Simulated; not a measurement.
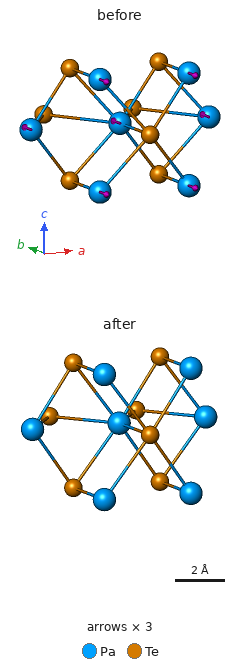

The structure of solid PaTe (built on the CrB type) (coarse preliminary run) before (top) and after (bottom) a relaxation, at one scale. The purple arrows give the displacements (the part carried along by the change of the cell is left out), 3 times their true length.

Style: ball-and-stick. Shown: the atoms within 4.2 Å of the atom that moves most (axes of the conventional cell (2 times the calculation's cell)), slightly off an axis. Lengths and directions refer to the drawn axes.

Case: volume 29.978 Å^3/atom.

The calculation used DFT PBE+U, scalar-relativistic, plane waves, PAW. (plane-wave cutoff 420 eV; k-point mesh 4 × 4 × 4; occupations gaussian; smearing width 0.05 eV; U Pa 2.0 eV; collinear spin; cell relaxed at fixed volume; force threshold 0.01 eV/Å; at most 40 steps)

Question: Summarise the run.

Answer: The largest moves relative to the cell, 0.30 Å, are those of Pa atoms. Largest moves by element: Pa 0.30 Å, Te 0.02 Å. The drawn cell changes at constant volume: a 3.992 → 3.886 Å (−2.7 %), b 12.791 → 11.828 Å (−7.5 %), c 4.697 → 5.218 Å (+11.1 %). Some distances before and after: Pa–Te 3.850 → 3.343 Å, Pa–Te 3.136 → 3.263 Å, Pa–Te 3.104 → 3.194 Å. The space group stays Cmcm (No. 63). The energy falls by 53.5 meV per atom in 8 accepted moves (9 points after the start). Largest force component: 0.11 eV/Å at the start, 0.0068 eV/Å at the end. The pressure goes from 0.57 to −2.40 GPa. The SCF was repeated once at an unchanged geometry on a basis and grid sized afresh for the cell, which shifted the energy by 0.3 meV per atom at most.

Cost: the PBE+U fixed-volume relaxation behind this (4 atoms in its input) needed 2.1 min on 2 threads of Arm Neoverse V2, with a peak memory of 0.63 GiB. Command: `dft run input.yaml --threads 2 --pin off --max-ram 3072MiB --backend cpu --events-out ev --progress --plain --runs-dir out`. The host was shared, and the program was a development build.
